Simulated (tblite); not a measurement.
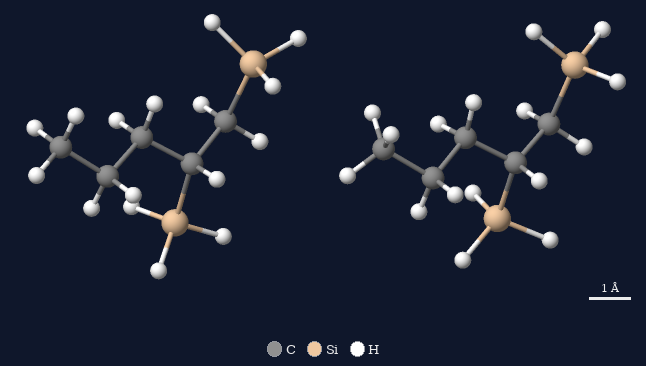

Two geometries of C₅H₁₆Si₂, drawn at one scale. One is the start of a relaxation, the other its converged end. A ball-and-stick model, seen at a tilt.

The calculation used tblite 0.8.0, GFN2-xTB geometry optimisation, gas phase. 

### Which of the two is the end point?

The left one is the relaxed one. After 128 geometry steps the energy has fallen by 10.9 kcal/mol. The largest move after the best rigid fit is that of an H atom, 0.71 Å. By element the largest moves are H 0.71 Å, Si 0.13 Å, C 0.10 Å. Some distances before and after: C–Si 1.849 → 1.905 Å, C–Si 1.867 → 1.912 Å, C–H 1.124 → 1.088 Å, H–Si 1.491 → 1.464 Å. Bond angles that change, for instance: Si–C–C 104.3° → 109.9°, C–C–H 114.3° → 108.8°, C–C–H 112.4° → 107.6°. Among other motions, groups turn about C–C by about 35°, C–Si by about 25°.

Time and hardware: the GFN2-xTB geometry optimisation behind this (23 atoms in its input) took 3.6 s of wall time on one thread of Intel Xeon at 2.5 GHz, with a peak memory of 0.18 GiB. The host was shared, so the time is rough.
